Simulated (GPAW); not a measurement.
**Run report: NH₃S, property calculation**

System: NH₃S (Thiohydroxylamine).
Method: vdW-DF/dzp, scalar-relativistic datasets (GPAW 26.7.0).

The geometry comes from this level: GFN2-xTB.

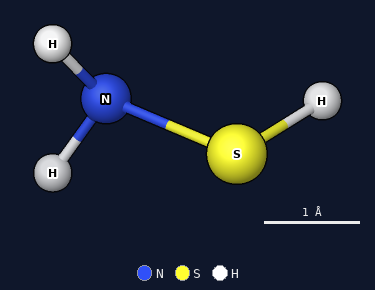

*The structure (ball-and-stick view, seen at a tilt).*

## Input file (sp.py)
```python
import numpy as np
from ase import Atoms
from ase.units import Debye
from gpaw import GPAW

mol = Atoms(['N', 'S', 'H', 'H', 'H'],
    positions=[[ -0.162760,  -0.507400,  -0.231700],
               [  0.168270,   0.954370,   0.610330],
               [  0.015040,  -1.300690,   0.375430],
               [ -1.135990,  -0.524720,  -0.519210],
               [  1.115440,   1.378440,  -0.234860]])
mol.center(vacuum=7.0)

dft = GPAW(mode='lcao',
           basis='dzp',
           h=0.2,
           xc={'name': 'vdW-DF', 'backend': 'libvdwxc'},
           occupations={'name': 'fermi-dirac', 'width': 0.05},
           nbands=-10,
           mixer={'name': 'pulay', 'beta': 0.25, 'nmaxold': 10, 'weight': 1.0},
           maxiter=80,
           txt='h3ns.txt')
mol.calc = dft

energy = mol.get_potential_energy()
print(f'Energy                  {energy:.5f} eV')
dipole = mol.get_dipole_moment() / Debye
print(f'Dipole: {np.linalg.norm(dipole):.3f} D')
homo, lumo = dft.get_homo_lumo()
print(f'HOMO = {homo:.3f} eV')
print(f'LUMO = {lumo:.3f} eV')
print(f'Gap                     {lumo - homo:.3f} eV')
```

Launched with:
```bash
OMP_NUM_THREADS=1 python sp.py
```

## What the program printed
```
Energy                  -42.44253 eV
Dipole: 0.896 D
HOMO = -5.521 eV
LUMO = -0.383 eV
Gap                     5.138 eV
```

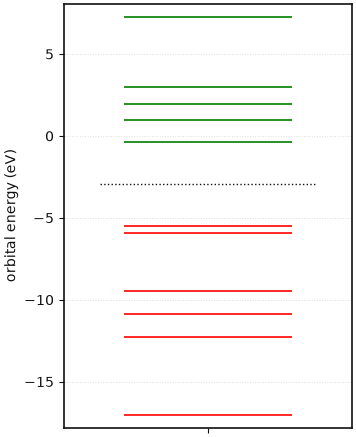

*Orbital energies near the frontier; the dotted line parts filled from empty levels, and levels within 0.02 eV of each other stand side by side.*

Highest filled −5.52 eV, lowest empty −0.38 eV, 5.14 eV apart.

## Summary

| quantity | value |
| --- | --- |
| outcome | converged |
| energy relative to the program's reference atoms | −42.4425 eV |
| basis functions | 41 |
| HOMO | −5.52 eV |
| LUMO | −0.38 eV |
| dipole moment | 0.90 D |
| hardware | 1 thread of Arm Neoverse V2, 24 GiB of memory available, shared host |
| wall time | 48 s |
| peak memory | 2.4 GiB |

## Notes

Settings noted for this run: nbands set to -10; mixer set to pulay; beta set to 0.25; nmaxold set to 10; weight set to 1.0; vacuum set to 7.0 (from 4.5).
